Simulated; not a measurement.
**Ge$_{2}$H$_{5}$F: molecular dynamics (part 1 of 3)**

Ge$_{2}$H$_{5}$F, computed with RKS PBE0/def2-SVP.

It belongs to a series of runs on one base structure; here: dynamics from the highest image of the converged band.

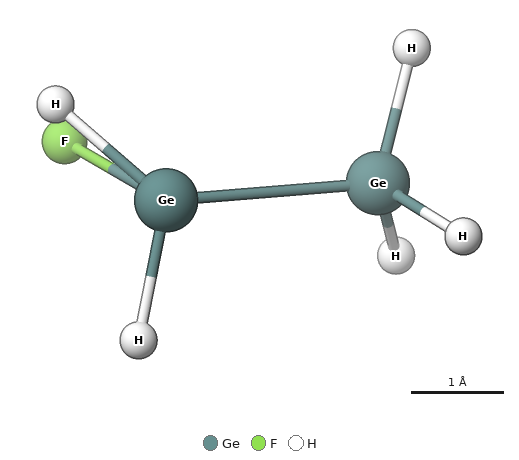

**Figure 1.** The structure as given in the input (ball-and-stick view, seen at a tilt). Sticks mark near contacts. Bond lengths as drawn: F–Ge 2.04 Å, Ge–Ge 2.45 Å and Ge–H 1.54 to 1.64 Å.

**Input file**
```yaml
crystal:
  periodic: [false, false, false]
  atoms:
    - { symbol: Ge, position_ang: [0.467125, 0.103832, -0.374424] }
    - { symbol: F, position_ang: [0.296259, -0.212132, 1.632069] }
    - { symbol: H, position_ang: [1.374206, -0.077505, 0.985297] }
    - { symbol: Ge, position_ang: [-1.031176, 1.987365, -0.806264] }
    - { symbol: H, position_ang: [-2.454253, 1.675486, -0.307209] }
    - { symbol: H, position_ang: [-0.511362, 3.256532, -0.110373] }
    - { symbol: H, position_ang: [-1.080116, 2.240455, -2.326456] }
    - { symbol: H, position_ang: [-0.267882, -1.137734, -0.95944] }
basis:
  gaussian: { orbitals: def2-SVP }
hamiltonian:
  xc: pbe0
md:
  timestep: 0.5
  n_steps: 200
  ensemble: nve
  temperature: 300.0
  initial_velocities: maxwell_boltzmann
  seed: 6112
```

Run as:
```bash
dft run input.yaml --threads 2 --pin off --max-ram 3072MiB --backend cpu --events-out ev --progress --plain --runs-dir out
```

**What the program printed**
```
Engine: dft, aarch64-unknown-linux-gnu
Functional definition: PBE0
  parameter a = 0.25
  parameter kappa = 0.804
  parameter beta = 0.06672455060314922
  exchange = (1 - a)*pbe_x(kappa = kappa, mu = beta*pi^2/3) + a*exact_x
  correlation = pbe_c(beta = beta)
1100 factors; integrals over basis functions are off by at most 3.4e-4 eV
mean field evaluation 1: about -115797.6838 eV, gradient 3.5e1 eV
mean field evaluation 2: about -115787.3437 eV, gradient 8.4e1 eV
mean field evaluation 4: about -115799.6289 eV, gradient 3.1e0 eV
mean field evaluation 8: about -115799.6482 eV, gradient 9.4e-2 eV
mean field evaluation 16: about -115799.6483 eV, gradient 3.2e-5 eV
mean field -115799.64826483 eV, -4255.5585819119 hartree, gradient 3.2e-5 eV, S^2 0.000000; 0 other end points of the search recorded, 0 dependent functions left out
the calculation of the forces begins
reference -115799.64829184 eV, -4255.5585829043 hartree; 39, 39 occupied and 64, 64 virtual orbitals, 1100 factors
md step     0: t =     0.00 fs  T =   300.0 K  F+E_penalty+E_count = -115799.64826483 eV  E_kin = 0.232668 eV  conserved = -115799.41559684 eV  (26 SCF iters)
these checks for a lower state are left out or cut short: starts, cluster_reference, orbital_swaps, neighbouring_geometries, increment
1100 factors; integrals over basis functions are off by at most 3.4e-4 eV
mean field -115799.64580960 eV, -4255.5584916839 hartree, gradient 1.3e-5 eV, S^2 0.000000; 0 other end points of the search recorded, 0 dependent functions left out
the calculation of the forces begins
reference -115799.64583662 eV, -4255.5584926766 hartree; 39, 39 occupied and 64, 64 virtual orbitals, 1100 factors
md step     1: t =     0.50 fs  T =   296.8 K  F+E_penalty+E_count = -115799.64580960 eV  E_kin = 0.230220 eV  conserved = -115799.41558971 eV  (31 SCF iters)
[... from here on the SCF iterations and repeated set-up lines of each step are left out, up to the last step ...]
md step     2: t =     1.00 fs  T =   287.0 K  F+E_penalty+E_count = -115799.63809932 eV  E_kin = 0.222557 eV  conserved = -115799.41554279 eV  (31 SCF iters)
md step     3: t =     1.50 fs  T =   271.4 K  F+E_penalty+E_count = -115799.62591425 eV  E_kin = 0.210452 eV  conserved = -115799.41546246 eV  (31 SCF iters)
md step     4: t =     2.00 fs  T =   251.7 K  F+E_penalty+E_count = -115799.61056408 eV  E_kin = 0.195207 eV  conserved = -115799.41535736 eV  (31 SCF iters)
md step     5: t =     2.50 fs  T =   230.1 K  F+E_penalty+E_count = -115799.59372389 eV  E_kin = 0.178478 eV  conserved = -115799.41524576 eV  (31 SCF iters)
md step     6: t =     3.00 fs  T =   208.9 K  F+E_penalty+E_count = -115799.57718545 eV  E_kin = 0.162043 eV  conserved = -115799.41514245 eV  (31 SCF iters)
md step     7: t =     3.50 fs  T =   190.2 K  F+E_penalty+E_count = -115799.56259852 eV  E_kin = 0.147535 eV  conserved = -115799.41506368 eV  (24 SCF iters)
md step     8: t =     4.00 fs  T =   175.6 K  F+E_penalty+E_count = -115799.55121862 eV  E_kin = 0.136197 eV  conserved = -115799.41502129 eV  (25 SCF iters)
md step     9: t =     4.50 fs  T =   165.9 K  F+E_penalty+E_count = -115799.54372194 eV  E_kin = 0.128701 eV  conserved = -115799.41502075 eV  (24 SCF iters)
md step    10: t =     5.00 fs  T =   161.2 K  F+E_penalty+E_count = -115799.54011906 eV  E_kin = 0.125059 eV  conserved = -115799.41506028 eV  (25 SCF iters)
md step    11: t =     5.50 fs  T =   160.7 K  F+E_penalty+E_count = -115799.53978312 eV  E_kin = 0.124652 eV  conserved = -115799.41513120 eV  (25 SCF iters)
md step    12: t =     6.00 fs  T =   162.9 K  F+E_penalty+E_count = -115799.54158391 eV  E_kin = 0.126364 eV  conserved = -115799.41522034 eV  (24 SCF iters)
md step    13: t =     6.50 fs  T =   166.1 K  F+E_penalty+E_count = -115799.54409672 eV  E_kin = 0.128785 eV  conserved = -115799.41531218 eV  (31 SCF iters)
md step    14: t =     7.00 fs  T =   168.2 K  F+E_penalty+E_count = -115799.54584732 eV  E_kin = 0.130454 eV  conserved = -115799.41539321 eV  (31 SCF iters)
md step    15: t =     7.50 fs  T =   167.7 K  F+E_penalty+E_count = -115799.54554180 eV  E_kin = 0.130093 eV  conserved = -115799.41544881 eV  (31 SCF iters)
md step    16: t =     8.00 fs  T =   163.5 K  F+E_penalty+E_count = -115799.54226676 eV  E_kin = 0.126793 eV  conserved = -115799.41547329 eV  (31 SCF iters)
md step    17: t =     8.50 fs  T =   154.9 K  F+E_penalty+E_count = -115799.53560646 eV  E_kin = 0.120144 eV  conserved = -115799.41546258 eV  (31 SCF iters)
md step    18: t =     9.00 fs  T =   142.2 K  F+E_penalty+E_count = -115799.52569688 eV  E_kin = 0.110277 eV  conserved = -115799.41541968 eV  (27 SCF iters)
md step    19: t =     9.50 fs  T =   126.2 K  F+E_penalty+E_count = -115799.51319325 eV  E_kin = 0.097843 eV  conserved = -115799.41535030 eV  (31 SCF iters)
md step    20: t =    10.00 fs  T =   108.2 K  F+E_penalty+E_count = -115799.49917448 eV  E_kin = 0.083910 eV  conserved = -115799.41526409 eV  (31 SCF iters)
md step    21: t =    10.50 fs  T =    90.0 K  F+E_penalty+E_count = -115799.48498953 eV  E_kin = 0.069817 eV  conserved = -115799.41517279 eV  (32 SCF iters)
md step    22: t =    11.00 fs  T =    73.5 K  F+E_penalty+E_count = -115799.47206981 eV  E_kin = 0.056981 eV  conserved = -115799.41508899 eV  (24 SCF iters)
md step    23: t =    11.50 fs  T =    60.2 K  F+E_penalty+E_count = -115799.46173142 eV  E_kin = 0.046707 eV  conserved = -115799.41502438 eV  (24 SCF iters)
md step    24: t =    12.00 fs  T =    51.6 K  F+E_penalty+E_count = -115799.45499443 eV  E_kin = 0.040007 eV  conserved = -115799.41498710 eV  (25 SCF iters)
md step    25: t =    12.50 fs  T =    48.3 K  F+E_penalty+E_count = -115799.45244889 eV  E_kin = 0.037467 eV  conserved = -115799.41498155 eV  (25 SCF iters)
md step    26: t =    13.00 fs  T =    50.5 K  F+E_penalty+E_count = -115799.45418422 eV  E_kin = 0.039177 eV  conserved = -115799.41500744 eV  (25 SCF iters)
md step    27: t =    13.50 fs  T =    57.7 K  F+E_penalty+E_count = -115799.45979303 eV  E_kin = 0.044733 eV  conserved = -115799.41506000 eV  (24 SCF iters)
md step    28: t =    14.00 fs  T =    68.7 K  F+E_penalty+E_count = -115799.46844540 eV  E_kin = 0.053314 eV  conserved = -115799.41513104 eV  (25 SCF iters)
md step    29: t =    14.50 fs  T =    82.3 K  F+E_penalty+E_count = -115799.47901775 eV  E_kin = 0.063808 eV  conserved = -115799.41521020 eV  (24 SCF iters)
md step    30: t =    15.00 fs  T =    96.7 K  F+E_penalty+E_count = -115799.49025483 eV  E_kin = 0.074967 eV  conserved = -115799.41528770 eV  (31 SCF iters)
md step    31: t =    15.50 fs  T =   110.3 K  F+E_penalty+E_count = -115799.50093423 eV  E_kin = 0.085581 eV  conserved = -115799.41535353 eV  (31 SCF iters)
md step    32: t =    16.00 fs  T =   122.0 K  F+E_penalty+E_count = -115799.51001804 eV  E_kin = 0.094617 eV  conserved = -115799.41540077 eV  (30 SCF iters)
md step    33: t =    16.50 fs  T =   130.7 K  F+E_penalty+E_count = -115799.51676623 eV  E_kin = 0.101341 eV  conserved = -115799.41542546 eV  (31 SCF iters)
md step    34: t =    17.00 fs  T =   135.9 K  F+E_penalty+E_count = -115799.52080363 eV  E_kin = 0.105377 eV  conserved = -115799.41542624 eV  (31 SCF iters)
md step    35: t =    17.50 fs  T =   137.6 K  F+E_penalty+E_count = -115799.52213797 eV  E_kin = 0.106733 eV  conserved = -115799.41540522 eV  (31 SCF iters)
md step    36: t =    18.00 fs  T =   136.4 K  F+E_penalty+E_count = -115799.52112792 eV  E_kin = 0.105761 eV  conserved = -115799.41536686 eV  (31 SCF iters)
md step    37: t =    18.50 fs  T =   132.9 K  F+E_penalty+E_count = -115799.51841094 eV  E_kin = 0.103094 eV  conserved = -115799.41531692 eV  (31 SCF iters)
md step    38: t =    19.00 fs  T =   128.3 K  F+E_penalty+E_count = -115799.51480486 eV  E_kin = 0.099542 eV  conserved = -115799.41526310 eV  (27 SCF iters)
md step    39: t =    19.50 fs  T =   123.8 K  F+E_penalty+E_count = -115799.51119073 eV  E_kin = 0.095980 eV  conserved = -115799.41521099 eV  (31 SCF iters)
md step    40: t =    20.00 fs  T =   120.2 K  F+E_penalty+E_count = -115799.50840466 eV  E_kin = 0.093236 eV  conserved = -115799.41516913 eV  (32 SCF iters)
md step    41: t =    20.50 fs  T =   118.6 K  F+E_penalty+E_count = -115799.50712831 eV  E_kin = 0.091986 eV  conserved = -115799.41514183 eV  (25 SCF iters)
md step    42: t =    21.00 fs  T =   119.5 K  F+E_penalty+E_count = -115799.50780808 eV  E_kin = 0.092676 eV  conserved = -115799.41513198 eV  (25 SCF iters)
md step    43: t =    21.50 fs  T =   123.1 K  F+E_penalty+E_count = -115799.51059892 eV  E_kin = 0.095457 eV  conserved = -115799.41514203 eV  (25 SCF iters)
md step    44: t =    22.00 fs  T =   129.2 K  F+E_penalty+E_count = -115799.51533689 eV  E_kin = 0.100166 eV  conserved = -115799.41517094 eV  (24 SCF iters)
md step    45: t =    22.50 fs  T =   137.1 K  F+E_penalty+E_count = -115799.52155611 eV  E_kin = 0.106341 eV  conserved = -115799.41521508 eV  (25 SCF iters)
md step    46: t =    23.00 fs  T =   146.1 K  F+E_penalty+E_count = -115799.52854938 eV  E_kin = 0.113282 eV  conserved = -115799.41526747 eV  (31 SCF iters)
md step    47: t =    23.50 fs  T =   154.9 K  F+E_penalty+E_count = -115799.53547610 eV  E_kin = 0.120156 eV  conserved = -115799.41531973 eV  (32 SCF iters)
md step    48: t =    24.00 fs  T =   162.6 K  F+E_penalty+E_count = -115799.54150078 eV  E_kin = 0.126139 eV  conserved = -115799.41536177 eV  (31 SCF iters)
md step    49: t =    24.50 fs  T =   168.3 K  F+E_penalty+E_count = -115799.54594566 eV  E_kin = 0.130560 eV  conserved = -115799.41538538 eV  (32 SCF iters)
md step    50: t =    25.00 fs  T =   171.5 K  F+E_penalty+E_count = -115799.54842292 eV  E_kin = 0.133037 eV  conserved = -115799.41538621 eV  (32 SCF iters)
md step    51: t =    25.50 fs  T =   172.2 K  F+E_penalty+E_count = -115799.54891483 eV  E_kin = 0.133554 eV  conserved = -115799.41536098 eV  (32 SCF iters)
md step    52: t =    26.00 fs  T =   170.8 K  F+E_penalty+E_count = -115799.54779625 eV  E_kin = 0.132482 eV  conserved = -115799.41531417 eV  (31 SCF iters)
md step    53: t =    26.50 fs  T =   168.3 K  F+E_penalty+E_count = -115799.54577463 eV  E_kin = 0.130521 eV  conserved = -115799.41525364 eV  (31 SCF iters)
md step    54: t =    27.00 fs  T =   165.8 K  F+E_penalty+E_count = -115799.54377517 eV  E_kin = 0.128587 eV  conserved = -115799.41518860 eV  (31 SCF iters)
md step    55: t =    27.50 fs  T =   164.6 K  F+E_penalty+E_count = -115799.54279644 eV  E_kin = 0.127668 eV  conserved = -115799.41512811 eV  (31 SCF iters)
md step    56: t =    28.00 fs  T =   165.9 K  F+E_penalty+E_count = -115799.54377023 eV  E_kin = 0.128691 eV  conserved = -115799.41507886 eV  (31 SCF iters)
md step    57: t =    28.50 fs  T =   170.7 K  F+E_penalty+E_count = -115799.54745988 eV  E_kin = 0.132416 eV  conserved = -115799.41504345 eV  (27 SCF iters)
md step    58: t =    29.00 fs  T =   179.7 K  F+E_penalty+E_count = -115799.55442017 eV  E_kin = 0.139400 eV  conserved = -115799.41502012 eV  (29 SCF iters)
md step    59: t =    29.50 fs  T =   193.4 K  F+E_penalty+E_count = -115799.56502428 eV  E_kin = 0.150020 eV  conserved = -115799.41500386 eV  (29 SCF iters)
md step    60: t =    30.00 fs  T =   212.2 K  F+E_penalty+E_count = -115799.57954402 eV  E_kin = 0.164556 eV  conserved = -115799.41498755 eV  (29 SCF iters)
md step    61: t =    30.50 fs  T =   236.3 K  F+E_penalty+E_count = -115799.59825769 eV  E_kin = 0.183291 eV  conserved = -115799.41496665 eV  (29 SCF iters)
md step    62: t =    31.00 fs  T =   266.4 K  F+E_penalty+E_count = -115799.62153426 eV  E_kin = 0.206594 eV  conserved = -115799.41494057 eV  (29 SCF iters)
md step    63: t =    31.50 fs  T =   302.9 K  F+E_penalty+E_count = -115799.64984456 eV  E_kin = 0.234924 eV  conserved = -115799.41492085 eV  (29 SCF iters)
md step    64: t =    32.00 fs  T =   346.4 K  F+E_penalty+E_count = -115799.68360861 eV  E_kin = 0.268672 eV  conserved = -115799.41493701 eV  (26 SCF iters)
md step    65: t =    32.50 fs  T =   396.8 K  F+E_penalty+E_count = -115799.72278126 eV  E_kin = 0.307732 eV  conserved = -115799.41504922 eV  (26 SCF iters)
md step    66: t =    33.00 fs  T =   452.2 K  F+E_penalty+E_count = -115799.76603703 eV  E_kin = 0.350687 eV  conserved = -115799.41535032 eV  (26 SCF iters)
md step    67: t =    33.50 fs  T =   507.4 K  F+E_penalty+E_count = -115799.80951342 eV  E_kin = 0.393557 eV  conserved = -115799.41595597 eV  (27 SCF iters)
md step    68: t =    34.00 fs  T =   552.5 K  F+E_penalty+E_count = -115799.84539955 eV  E_kin = 0.428480 eV  conserved = -115799.41691969 eV  (26 SCF iters)
md step    69: t =    34.50 fs  T =   572.1 K  F+E_penalty+E_count = -115799.86170595 eV  E_kin = 0.443687 eV  conserved = -115799.41801895 eV  (26 SCF iters)
md step    70: t =    35.00 fs  T =   551.6 K  F+E_penalty+E_count = -115799.84627169 eV  E_kin = 0.427789 eV  conserved = -115799.41848278 eV  (26 SCF iters)
md step    71: t =    35.50 fs  T =   491.3 K  F+E_penalty+E_count = -115799.79823773 eV  E_kin = 0.381049 eV  conserved = -115799.41718921 eV  (26 SCF iters)
md step    72: t =    36.00 fs  T =   423.4 K  F+E_penalty+E_count = -115799.74251156 eV  E_kin = 0.328381 eV  conserved = -115799.41413045 eV  (26 SCF iters)
md step    73: t =    36.50 fs  T =   405.4 K  F+E_penalty+E_count = -115799.72632537 eV  E_kin = 0.314425 eV  conserved = -115799.41190063 eV  (27 SCF iters)
md step    74: t =    37.00 fs  T =   474.7 K  F+E_penalty+E_count = -115799.78148980 eV  E_kin = 0.368189 eV  conserved = -115799.41330060 eV  (25 SCF iters)
md step    75: t =    37.50 fs  T =   606.2 K  F+E_penalty+E_count = -115799.88728425 eV  E_kin = 0.470142 eV  conserved = -115799.41714273 eV  (25 SCF iters)
md step    76: t =    38.00 fs  T =   731.1 K  F+E_penalty+E_count = -115799.98691331 eV  E_kin = 0.566975 eV  conserved = -115799.41993836 eV  (25 SCF iters)
md step    77: t =    38.50 fs  T =   794.0 K  F+E_penalty+E_count = -115800.03603250 eV  E_kin = 0.615764 eV  conserved = -115799.42026830 eV  (25 SCF iters)
md step    78: t =    39.00 fs  T =   782.2 K  F+E_penalty+E_count = -115800.02563055 eV  E_kin = 0.606648 eV  conserved = -115799.41898288 eV  (26 SCF iters)
md step    79: t =    39.50 fs  T =   715.6 K  F+E_penalty+E_count = -115799.97227426 eV  E_kin = 0.555000 eV  conserved = -115799.41727429 eV  (26 SCF iters)
md step    80: t =    40.00 fs  T =   625.5 K  F+E_penalty+E_count = -115799.90089957 eV  E_kin = 0.485115 eV  conserved = -115799.41578448 eV  (26 SCF iters)
md step    81: t =    40.50 fs  T =   541.2 K  F+E_penalty+E_count = -115799.83440304 eV  E_kin = 0.419709 eV  conserved = -115799.41469365 eV  (26 SCF iters)
md step    82: t =    41.00 fs  T =   485.0 K  F+E_penalty+E_count = -115799.79010494 eV  E_kin = 0.376117 eV  conserved = -115799.41398746 eV  (27 SCF iters)
md step    83: t =    41.50 fs  T =   471.6 K  F+E_penalty+E_count = -115799.77939903 eV  E_kin = 0.365756 eV  conserved = -115799.41364314 eV  (26 SCF iters)
md step    84: t =    42.00 fs  T =   508.1 K  F+E_penalty+E_count = -115799.80780006 eV  E_kin = 0.394082 eV  conserved = -115799.41371833 eV  (25 SCF iters)
md step    85: t =    42.50 fs  T =   592.6 K  F+E_penalty+E_count = -115799.87397769 eV  E_kin = 0.459595 eV  conserved = -115799.41438281 eV  (25 SCF iters)
md step    86: t =    43.00 fs  T =   711.0 K  F+E_penalty+E_count = -115799.96733334 eV  E_kin = 0.551454 eV  conserved = -115799.41587890 eV  (25 SCF iters)
md step    87: t =    43.50 fs  T =   833.7 K  F+E_penalty+E_count = -115800.06490913 eV  E_kin = 0.646591 eV  conserved = -115799.41831823 eV  (26 SCF iters)
md step    88: t =    44.00 fs  T =   915.3 K  F+E_penalty+E_count = -115800.13103188 eV  E_kin = 0.709875 eV  conserved = -115799.42115678 eV  (26 SCF iters)
md step    89: t =    44.50 fs  T =   909.2 K  F+E_penalty+E_count = -115800.12761553 eV  E_kin = 0.705168 eV  conserved = -115799.42244718 eV  (26 SCF iters)
md step    90: t =    45.00 fs  T =   805.6 K  F+E_penalty+E_count = -115800.04420163 eV  E_kin = 0.624828 eV  conserved = -115799.41937395 eV  (26 SCF iters)
md step    91: t =    45.50 fs  T =   673.0 K  F+E_penalty+E_count = -115799.93460504 eV  E_kin = 0.521961 eV  conserved = -115799.41264448 eV  (25 SCF iters)
md step    92: t =    46.00 fs  T =   629.8 K  F+E_penalty+E_count = -115799.89813150 eV  E_kin = 0.488461 eV  conserved = -115799.40967032 eV  (26 SCF iters)
md step    93: t =    46.50 fs  T =   724.1 K  F+E_penalty+E_count = -115799.97628701 eV  E_kin = 0.561619 eV  conserved = -115799.41466844 eV  (25 SCF iters)
md step    94: t =    47.00 fs  T =   873.2 K  F+E_penalty+E_count = -115800.09829397 eV  E_kin = 0.677209 eV  conserved = -115799.42108478 eV  (25 SCF iters)
md step    95: t =    47.50 fs  T =   959.6 K  F+E_penalty+E_count = -115800.16709540 eV  E_kin = 0.744214 eV  conserved = -115799.42288104 eV  (25 SCF iters)
md step    96: t =    48.00 fs  T =   936.7 K  F+E_penalty+E_count = -115800.14729593 eV  E_kin = 0.726435 eV  conserved = -115799.42086114 eV  (25 SCF iters)
md step    97: t =    48.50 fs  T =   830.8 K  F+E_penalty+E_count = -115800.06220799 eV  E_kin = 0.644353 eV  conserved = -115799.41785461 eV  (25 SCF iters)
md step    98: t =    49.00 fs  T =   695.4 K  F+E_penalty+E_count = -115799.95472506 eV  E_kin = 0.539318 eV  conserved = -115799.41540715 eV  (25 SCF iters)
md step    99: t =    49.50 fs  T =   578.2 K  F+E_penalty+E_count = -115799.86227420 eV  E_kin = 0.448406 eV  conserved = -115799.41386827 eV  (26 SCF iters)
md step   100: t =    50.00 fs  T =   510.9 K  F+E_penalty+E_count = -115799.80936624 eV  E_kin = 0.396217 eV  conserved = -115799.41314879 eV  (26 SCF iters)
md step   101: t =    50.50 fs  T =   508.8 K  F+E_penalty+E_count = -115799.80772423 eV  E_kin = 0.394578 eV  conserved = -115799.41314643 eV  (26 SCF iters)
md step   102: t =    51.00 fs  T =   571.8 K  F+E_penalty+E_count = -115799.85736349 eV  E_kin = 0.443473 eV  conserved = -115799.41389034 eV  (25 SCF iters)
md step   103: t =    51.50 fs  T =   684.2 K  F+E_penalty+E_count = -115799.94617215 eV  E_kin = 0.530633 eV  conserved = -115799.41553909 eV  (26 SCF iters)
md step   104: t =    52.00 fs  T =   812.2 K  F+E_penalty+E_count = -115800.04808425 eV  E_kin = 0.629876 eV  conserved = -115799.41820795 eV  (25 SCF iters)
md step   105: t =    52.50 fs  T =   904.3 K  F+E_penalty+E_count = -115800.12280004 eV  E_kin = 0.701343 eV  conserved = -115799.42145730 eV  (27 SCF iters)
md step   106: t =    53.00 fs  T =   904.7 K  F+E_penalty+E_count = -115800.12504666 eV  E_kin = 0.701651 eV  conserved = -115799.42339568 eV  (26 SCF iters)
```

Time and hardware: the PBE0/def2-SVP dynamics run behind this (8 atoms in its input) needed 7.6 min of wall time on 2 threads of Arm Neoverse V2, with a peak memory of 0.24 GiB. The host was shared, so the time is rough. The program was a development build.
